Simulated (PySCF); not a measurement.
# CH3F3GeO2Si: geometry relaxation

CH3F3GeO2Si, SMILES C[O][Ge][O][Si](F)(F)F, computed with PBE0-D3(BJ)/def2-SVP geometry optimisation, gas phase (PySCF 2.14.0).

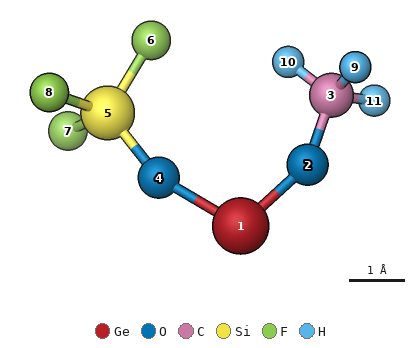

Fig. 1: The starting structure (ball-and-stick view, seen at a tilt; atoms are numbered from 1 in the order of the input). Sticks mark near contacts.

Input:
```
{"job": {"xc": "PBE0", "basis": "def2-SVP", "d3": "d3bj", "grid": 2, "kind": "geom", "shake": 0.01}, "charge": 0, "multiplicity": 1}
Ge     0.588733     0.319277    -2.095255
O      1.704122     0.184606    -0.828532
C      2.006363    -0.006262     0.533205
O     -1.032428     0.169151    -1.261502
Si    -2.103230    -0.073516    -0.103474
F     -1.431606    -0.318205     1.315976
F     -3.039609     1.177998     0.109853
F     -3.000060    -1.320212    -0.369242
H      2.561048    -0.942463     0.668796
H      1.120201    -0.031367     1.161349
H      2.659151     0.812492     0.879125
```

The first line tells a small driver script what to run in PySCF; the rest is the geometry in Å.

Run as:
```bash
OMP_NUM_THREADS=1 python <driver script> task.json out
```

What the program printed:
```
step   0  E = -2855.06070128  max force = 0.030928
step   1  E = -2855.06631318  max force = 0.005781
step   2  E = -2855.06689521  max force = 0.005838
step   3  E = -2855.06779930  max force = 0.005836
step   4  E = -2855.06803680  max force = 0.004825
step   5  E = -2855.06834462  max force = 0.003336
step   6  E = -2855.06841306  max force = 0.002313
step   7  E = -2855.06847291  max force = 0.000848
step   8  E = -2855.06849729  max force = 0.000488
step   9  E = -2855.06850624  max force = 0.000166
optimisation converged
```

Trajectory as extended XYZ (Å, eV, eV/Å), 10 frames, from step=0 to step=9:
```
11
Properties=species:S:1:pos:R:3:forces:R:3 step=0 energy=-77690.15885
Ge    0.5887    0.3193   -2.0953   -1.2000   0.1738  -1.4647
O     1.7041    0.1846   -0.8285    1.4608  -0.2342   1.5904
C     2.0064   -0.0063    0.5332    0.1928   0.2787  -0.3661
O    -1.0324    0.1691   -1.2615    0.1404  -0.0315  -0.0247
Si   -2.1032   -0.0735   -0.1035    1.0244   0.7580   0.0434
F    -1.4316   -0.3182    1.3160    0.4621  -0.1390   0.5966
F    -3.0396    1.1780    0.1099   -0.5887   0.7219  -0.0371
F    -3.0001   -1.3202   -0.3692   -0.9820  -1.3216  -0.4207
H     2.5610   -0.9425    0.6688    0.0480  -0.1802  -0.0703
H     1.1202   -0.0314    1.1614   -0.5157  -0.0291   0.2034
H     2.6591    0.8125    0.8791   -0.0421   0.0032  -0.0502
11
Properties=species:S:1:pos:R:3:forces:R:3 step=1 energy=-77690.31156
Ge    0.6005    0.3282   -2.1606   -0.1114  -0.0021   0.1081
O     1.7613    0.1914   -0.8537    0.2973  -0.0072  -0.1688
C     1.9263   -0.0076    0.5213   -0.1022   0.0765  -0.0291
O    -0.9798    0.1711   -1.2563    0.0672  -0.0180   0.0175
Si   -2.0253   -0.0682   -0.0697    0.1994   0.2095   0.0316
F    -1.3114   -0.3134    1.3448    0.0265  -0.0305   0.0708
F    -2.9792    1.1935    0.1351   -0.1047   0.0839  -0.0190
F    -2.9384   -1.3399   -0.3428   -0.1963  -0.2439  -0.0641
H     2.4543   -0.9578    0.6961    0.0073  -0.0580   0.0098
H     0.9722   -0.0272    1.0655   -0.0858  -0.0247   0.0218
H     2.5522    0.8015    0.9305    0.0028   0.0145   0.0215
11
Properties=species:S:1:pos:R:3:forces:R:3 step=2 energy=-77690.32740
Ge    0.6134    0.3419   -2.1532   -0.1623   0.0164  -0.0052
O     1.7930    0.2005   -0.8649    0.3002   0.0014  -0.1155
C     1.9209   -0.0190    0.5108   -0.1678  -0.0096   0.0499
O    -0.9610    0.1756   -1.2377    0.0903  -0.0212   0.1092
Si   -2.0180   -0.0570   -0.0583    0.0355   0.0921  -0.0310
F    -1.3244   -0.2659    1.3738   -0.0070  -0.0050  -0.0090
F    -3.0035    1.1898    0.1006   -0.0193   0.0170  -0.0083
F    -2.9095   -1.3523   -0.3240   -0.0678  -0.0896  -0.0149
H     2.4521   -0.9694    0.6847    0.0016   0.0008   0.0080
H     0.9466   -0.0623    1.0216    0.0085  -0.0010   0.0174
H     2.5230    0.7896    0.9568   -0.0120  -0.0012  -0.0006
11
Properties=species:S:1:pos:R:3:forces:R:3 step=3 energy=-77690.35200
Ge    0.6601    0.3683   -2.1323   -0.2259   0.0459  -0.2531
O     1.8969    0.1999   -0.8977    0.0818  -0.0287   0.0985
C     1.8892   -0.0370    0.4844   -0.0966  -0.0773   0.1347
O    -0.8858    0.1832   -1.1697    0.1556  -0.0224   0.2328
Si   -1.9925   -0.0405   -0.0333   -0.3001  -0.1841  -0.1478
F    -1.3711   -0.2199    1.4368   -0.0057   0.0319  -0.1059
F    -3.0116    1.1919    0.0431    0.1207  -0.0781   0.0213
F    -2.8625   -1.3601   -0.3200    0.1841   0.2472   0.0589
H     2.3866   -0.9996    0.6984   -0.0109   0.0644  -0.0092
H     0.8688   -0.0731    0.9031    0.1034   0.0141  -0.0245
H     2.4544    0.7584    0.9974   -0.0062  -0.0128  -0.0057
11
Properties=species:S:1:pos:R:3:forces:R:3 step=4 energy=-77690.35846
Ge    0.6655    0.3573   -2.1423   -0.1246   0.0233  -0.1538
O     1.9053    0.1866   -0.9049    0.0285  -0.0128   0.0728
C     1.8685   -0.0324    0.4815   -0.0602  -0.0460   0.0686
O    -0.8621    0.1771   -1.1561    0.1142  -0.0143   0.1655
Si   -1.9767   -0.0433   -0.0289   -0.2481  -0.1443  -0.1272
F    -1.3554   -0.2574    1.4355   -0.0244   0.0276  -0.0557
F    -2.9671    1.2093    0.0688    0.0827  -0.0607   0.0128
F    -2.8694   -1.3402   -0.3369    0.1490   0.1978   0.0495
H     2.3516   -0.9961    0.7172    0.0001   0.0365  -0.0071
H     0.8411   -0.0528    0.8800    0.0839   0.0020  -0.0092
H     2.4314    0.7635    0.9963   -0.0012  -0.0090  -0.0163
11
Properties=species:S:1:pos:R:3:forces:R:3 step=5 energy=-77690.36684
Ge    0.6588    0.3334   -2.1377    0.1148  -0.0049   0.0452
O     1.9257    0.1686   -0.9107   -0.1715  -0.0042   0.0113
C     1.8795   -0.0373    0.4812    0.1298   0.0361  -0.1227
O    -0.8293    0.1602   -1.1039    0.0973   0.0003   0.0213
Si   -1.9946   -0.0374   -0.0302   -0.0135   0.0193   0.0060
F    -1.4270   -0.2921    1.4466    0.0304  -0.0101   0.0455
F    -2.9299    1.2527    0.0610   -0.0469   0.0297  -0.0172
F    -2.9134   -1.2917   -0.3891   -0.0357  -0.0338  -0.0121
H     2.3806   -0.9860    0.7286    0.0206  -0.0375   0.0061
H     0.8562   -0.0723    0.8745   -0.1200  -0.0020   0.0230
H     2.4261    0.7733    0.9900   -0.0053   0.0071  -0.0065
11
Properties=species:S:1:pos:R:3:forces:R:3 step=6 energy=-77690.36870
Ge    0.6640    0.3492   -2.1364    0.0965   0.0065   0.0400
O     1.9286    0.1786   -0.9104   -0.1190  -0.0251  -0.0186
C     1.8704   -0.0549    0.4756    0.0762   0.0273  -0.0685
O    -0.8099    0.1681   -1.0866    0.0252  -0.0071   0.0163
Si   -1.9873   -0.0249   -0.0248    0.0308   0.0469  -0.0023
F    -1.4312   -0.2310    1.4642    0.0134  -0.0141   0.0355
F    -2.9487    1.2483    0.0206   -0.0336   0.0249  -0.0068
F    -2.8764   -1.3050   -0.3633   -0.0601  -0.0527  -0.0208
H     2.3915   -0.9963    0.7119    0.0117  -0.0193   0.0023
H     0.8409   -0.1202    0.8545   -0.0364   0.0072   0.0107
H     2.3908    0.7596    1.0050   -0.0047   0.0054   0.0120
11
Properties=species:S:1:pos:R:3:forces:R:3 step=7 energy=-77690.37033
Ge    0.6647    0.3438   -2.1328    0.0207   0.0032  -0.0048
O     1.9267    0.1663   -0.9110   -0.0228  -0.0116  -0.0203
C     1.8785   -0.0538    0.4757   -0.0086   0.0077   0.0052
O    -0.8054    0.1649   -1.0766   -0.0153  -0.0033   0.0381
Si   -1.9937   -0.0243   -0.0249    0.0436   0.0341  -0.0175
F    -1.4486   -0.2527    1.4658   -0.0027   0.0005  -0.0002
F    -2.9430    1.2587    0.0242   -0.0086   0.0060   0.0007
F    -2.8972   -1.2899   -0.3830   -0.0309  -0.0342  -0.0071
H     2.3941   -0.9981    0.7171   -0.0111   0.0081   0.0005
H     0.8483   -0.1052    0.8619    0.0348  -0.0093  -0.0044
H     2.4082    0.7620    0.9939    0.0009  -0.0013   0.0098
11
Properties=species:S:1:pos:R:3:forces:R:3 step=8 energy=-77690.37099
Ge    0.6629    0.3431   -2.1297   -0.0035   0.0028  -0.0104
O     1.9273    0.1621   -0.9125    0.0056  -0.0037   0.0015
C     1.8856   -0.0573    0.4743   -0.0092  -0.0004   0.0110
O    -0.8023    0.1646   -1.0660   -0.0105  -0.0009   0.0195
Si   -1.9997   -0.0201   -0.0246    0.0251   0.0156  -0.0066
F    -1.4652   -0.2480    1.4702   -0.0053   0.0016  -0.0055
F    -2.9471    1.2649    0.0153   -0.0004  -0.0012   0.0025
F    -2.9049   -1.2841   -0.3875   -0.0115  -0.0124  -0.0014
H     2.4047   -0.9999    0.7138   -0.0020   0.0023  -0.0004
H     0.8576   -0.1135    0.8646    0.0111  -0.0033  -0.0048
H     2.4138    0.7597    0.9925    0.0005  -0.0004  -0.0054
11
Properties=species:S:1:pos:R:3:forces:R:3 step=9 energy=-77690.37124
Ge    0.6618    0.3415   -2.1279   -0.0044   0.0009  -0.0076
O     1.9301    0.1572   -0.9152    0.0037  -0.0028   0.0004
C     1.8882   -0.0605    0.4719    0.0007   0.0015   0.0085
O    -0.7971    0.1637   -1.0556   -0.0028   0.0024   0.0009
Si   -2.0018   -0.0165   -0.0225    0.0014  -0.0008   0.0025
F    -1.4767   -0.2476    1.4749   -0.0031   0.0012  -0.0030
F    -2.9446    1.2720    0.0126    0.0011  -0.0012   0.0018
F    -2.9107   -1.2767   -0.3914    0.0013   0.0000   0.0018
H     2.4095   -1.0013    0.7131    0.0018   0.0002  -0.0019
H     0.8603   -0.1193    0.8614   -0.0001  -0.0007  -0.0011
H     2.4137    0.7589    0.9890    0.0005  -0.0006  -0.0024
```

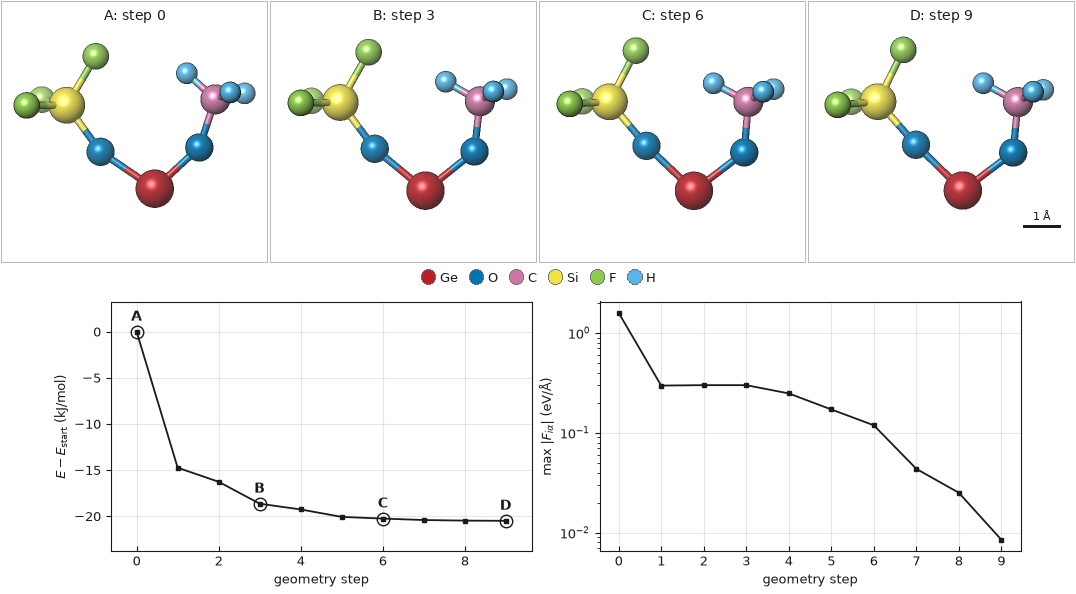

Fig. 2: Frames of the relaxation (ball-and-stick view, seen on its broad side) above the curves, on which the letters mark them (steps are counted from 0).

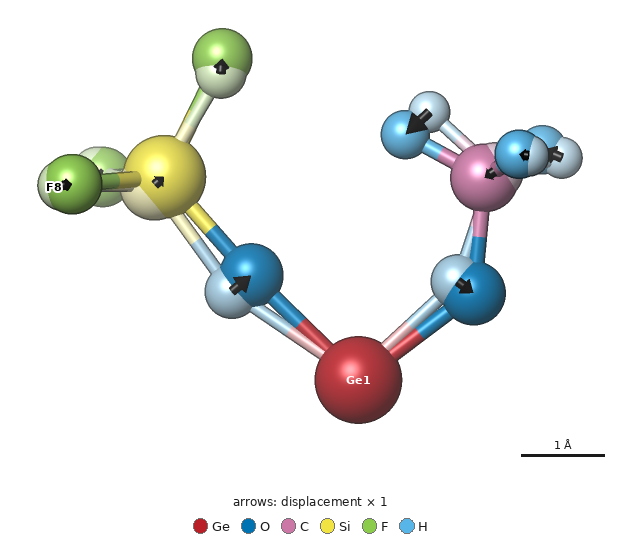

Fig. 3: Start (faint) and end (solid) with the displacements as black arrows, at true length (ball-and-stick view, seen on its broad side). The two geometries are laid on each other by the best rigid fit. After 9 geometry steps the energy has fallen by 20.5 kJ/mol. Largest force component: 1.6 eV/Å at the start, 0.0085 eV/Å at the end. The largest move after the best rigid fit is that of H10, 0.40 Å. Largest moves by element: H 0.40 Å, O 0.31 Å, F 0.19 Å, Si 0.15 Å, C 0.14 Å, Ge 0.06 Å. Among the contacts that change: Ge1–O2 1.693 → 1.764 Å, Si5–F8 1.559 → 1.597 Å, Si5–F7 1.578 → 1.597 Å, Si5–F6 1.589 → 1.604 Å. Among the angles that change: Ge1–O2–C3 151.1° → 132.3°, Ge1–O4–Si5 159.7° → 175.6°, O2–Ge1–O4 103.7° → 99.3°. (Atoms are counted from 1 in the order of the input.)

Key numbers:

- outcome: converged
- total energy: −2855.068506 hartree
- dipole moment: 2.16 D
- point group: Cs
- hardware: 1 CPU thread, shared host
- wall time: 3.1 min
- peak memory: 0.73 GiB

Hardware used: one thread of Arm Neoverse V1. The machine was shared with other jobs.
